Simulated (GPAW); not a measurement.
# Work function of B/Cu(100) at several levels, part 3 of 3

Wanted: work functions and dipole of B/Cu(100), with the cost of each level.

GPAW 26.7.0; GPAW, PAW setups; slab in vacuum, relaxation (the session's first sound run).

So far, upper work function (eV): step 2 (relaxation, PBE, GPAW) 5.73; step 7 (self-consistent run: xc = "revPBE") 5.63; step 8 (self-consistent run: xc = "RPBE") 5.63; step 9 (real-space grid: mode = "fd", PBE, GPAW) 5.72; step 10 (atomic orbitals: mode = "lcao", PBE, GPAW) 5.69.

### Step 11. Cost and result by level

Times are for 1 thread of Arm Neoverse V2, shared host. The runs compared:

```
no.         run  upper work function (eV)  lower work function (eV)     time  memory (GiB)
  1          pw                     5.725                     4.548  2.8 min          0.27
  2  optPBE vdW                     5.864                     4.702  2.9 min           0.4
  3         LDA                     5.922                     4.907  2.7 min          0.27
  4     vdW DF2                     6.006                     4.916  5.5 min           0.4
  5      revPBE                     5.634                     4.395  2.8 min          0.27
  6        RPBE                     5.631                     4.370  2.7 min          0.27
  7          fd                     5.724                     4.545   11 min           1.2
  8        lcao                     5.690                     4.218  4.3 min          0.31
```

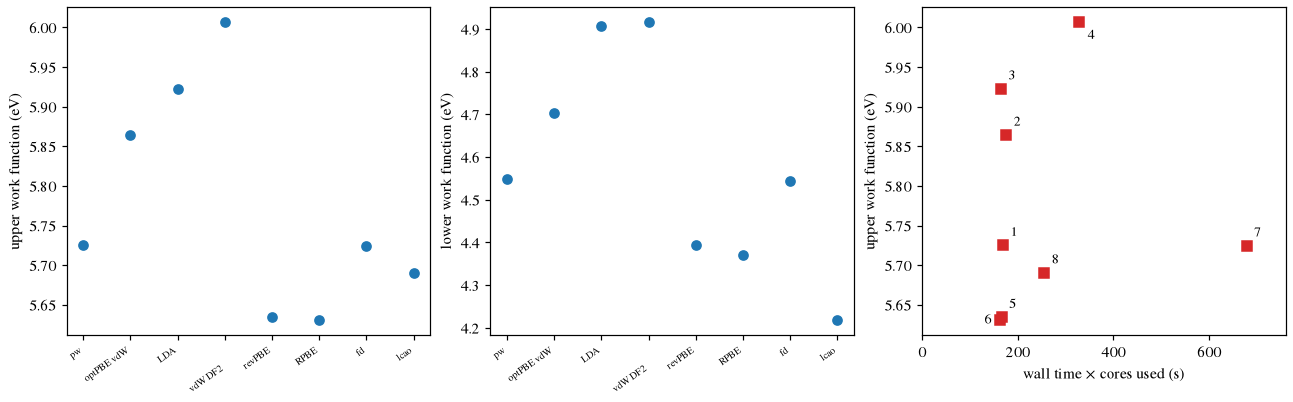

The series as plots; the last panel sets the first result against cost, with the runs numbered as in the table.

### Step 12. Side by side

Results and costs are gathered.

This step: comparison of work functions, dipole and cost (GPAW 26.7.0).

Ladder, by row:

```
      step  code  work function, upper (eV)  work function, lower (eV)  dipole (e Å)  wall time (s)  peak memory (GiB)  threads
        pw  GPAW                      5.725                      4.548      -0.04243          169.4               0.27        1
optPBE-vdW  GPAW                      5.864                      4.702      -0.04186            175                0.4        1
       LDA  GPAW                      5.922                      4.907      -0.03658          164.1               0.27        1
   vdW-DF2  GPAW                      6.006                      4.915       -0.0393          328.9                0.4        1
    revPBE  GPAW                      5.634                      4.395      -0.04466          166.2               0.27        1
      RPBE  GPAW                      5.631                       4.37      -0.04544          163.6               0.27        1
        fd  GPAW                      5.724                      4.545      -0.04247          678.5               1.16        1
      lcao  GPAW                       5.69                      4.218      -0.05301          255.2               0.31        1
```

### Step 13. A changed run

One more run, with changed settings.

This step: GPAW, PAW setups; slab in vacuum (GPAW 26.7.0).

Contents of run.py:

```python
import json
import numpy as np
from ase import Atoms
from gpaw import GPAW

slab = Atoms(
    ['Cu', 'Cu', 'Cu', 'Cu', 'B'],
    positions=[
        [1.27633, 1.27633, 8.00000],
        [0.00000, 0.00000, 9.80500],
        [1.27633, 1.27633, 11.64250],
        [0.00000, -0.00000, 13.51181],
        [0.00000, 0.00000, 15.49044]],
    cell=[[2.55266, 0.0, 0.0], [0.0, 2.55266, 0.0], [0.0, 0.0, 23.575]],
    pbc=[True, True, False])

slab.calc = GPAW(mode='fd', h=0.4, xc='PBE', kpts={'size': (12, 12, 1), 'gamma': True},
                 occupations={'name': 'fermi-dirac', 'width': 0.1}, nbands='200%',
                 convergence={'density': 1e-05}, maxiter=50,
                 poissonsolver={'dipolelayer': 'xy'},
                 symmetry={'tolerance': 1e-3}, txt='slab.txt')
result = {}
energy = slab.get_potential_energy()
fermi = slab.calc.get_fermi_level()
v = slab.calc.get_electrostatic_potential().mean((0, 1)) - fermi
n = slab.calc.get_pseudo_density().mean((0, 1))
L = slab.cell[2, 2]
z = np.arange(len(v)) * L / len(v)
low, high = slab.positions[:, 2].min(), slab.positions[:, 2].max()
below, above = np.interp([low - 5.8, high + 5.8], z, v)
slopes = [np.interp(x, z, np.gradient(v, z)) for x in (low - 5.8, high + 5.8)]
eps = np.array([[slab.calc.get_eigenvalues(k, s) for k in range(len(slab.calc.get_ibz_k_points()))]
                for s in range(slab.calc.get_number_of_spins())]) - fermi
top, bottom = eps[eps < 0].max(), eps[eps > 0].min()
dipole = slab.get_dipole_moment()[2]
print(f'energy {energy:.4f} eV, Fermi level {fermi:.4f} eV, dipole {dipole:.5f} e A')
print(f'potential 5.8 A off the faces, from the Fermi level: lower {below:.4f} eV, upper {above:.4f} eV')
print(f'slope of the potential there: lower {slopes[0]:.5f}, upper {slopes[1]:.5f} eV/A')
print(f'nearest levels on the mesh: {top:.4f} and {bottom:.4f} eV')
print('magnetic moment', round(slab.get_magnetic_moment(), 3))
result.update(energy=energy, fermi=fermi, dipole=dipole, below=below, above=above, slopes=slopes, edges=[top, bottom],
              z=z.tolist(), v=v.tolist(), n=n.tolist(), positions=slab.positions.tolist(),
              forces=slab.get_forces(apply_constraint=False).tolist(), moments=slab.get_magnetic_moments().tolist())
json.dump(result, open('result.json', 'w'))
```

Command:

```bash
OMP_NUM_THREADS=1 OPENBLAS_NUM_THREADS=1 python run.py
```

Output:

```text
energy -23.8216 eV, Fermi level -4.8576 eV, dipole -0.03318 e A
potential 5.8 A off the faces, from the Fermi level: lower 4.3984 eV, upper 5.3168 eV
slope of the potential there: lower -0.00003, upper 0.00001 eV/A
nearest levels on the mesh: -0.0171 and 0.0127 eV
magnetic moment 0.0
```

Run time: 89 s. Hardware: 1 thread of Arm Neoverse V2, shared host; peak memory 0.23 GiB.

The run finished. A setting was moved off its sound value on purpose, so it serves as a test and not as the result.

The fault put into the input: a grid far too coarse (mode = "fd" and h = 0.4).

The two runs compared:

```
                     quantity   this run  sound run  difference
dipole along the normal (e·Å)  -0.033181  -0.042431     0.00925
     upper work function (eV)     5.3168     5.7251      -0.408
     lower work function (eV)     4.3984     4.5476      -0.149
```

The two runs differ clearly in the dipole along the normal: -0.0332 e·Å against -0.0424 e·Å.

### Step 14. Outcome

```yaml
work_function_upper_and_lower_face: 5.725 and 4.548 eV
dipole_along_the_normal: -0.0424 e Å
```

With plane waves and PBE the work function is 5.73 eV on the upper face and 4.55 eV on the lower. The two faces differ by 1.2 eV, the step that the slab's dipole makes (e p/(ε0 A) gives 1.2 eV), so the dipole layer is needed. Over the sound runs of the table the upper face's work function spans 5.631 (RPBE) to 6.006 eV (vdW-DF2). The cell of 6.52 Å² holds one B, started on one chosen site; other sites and coverages weren't tried. The in-plane lattice was kept as typed, which isn't the functional's own and leaves some strain; spin-orbit coupling and temperature are left out.

[Logs are printed without paths, hosts, clocks, repeated set-up lines and the standing remarks that a program may print on its own settings, such as how far it seeks lower states.]

[Hosts, paths, dates, database ids (printed as entryN), source tags and the programs' standing remarks are cut or masked in the printed files.]
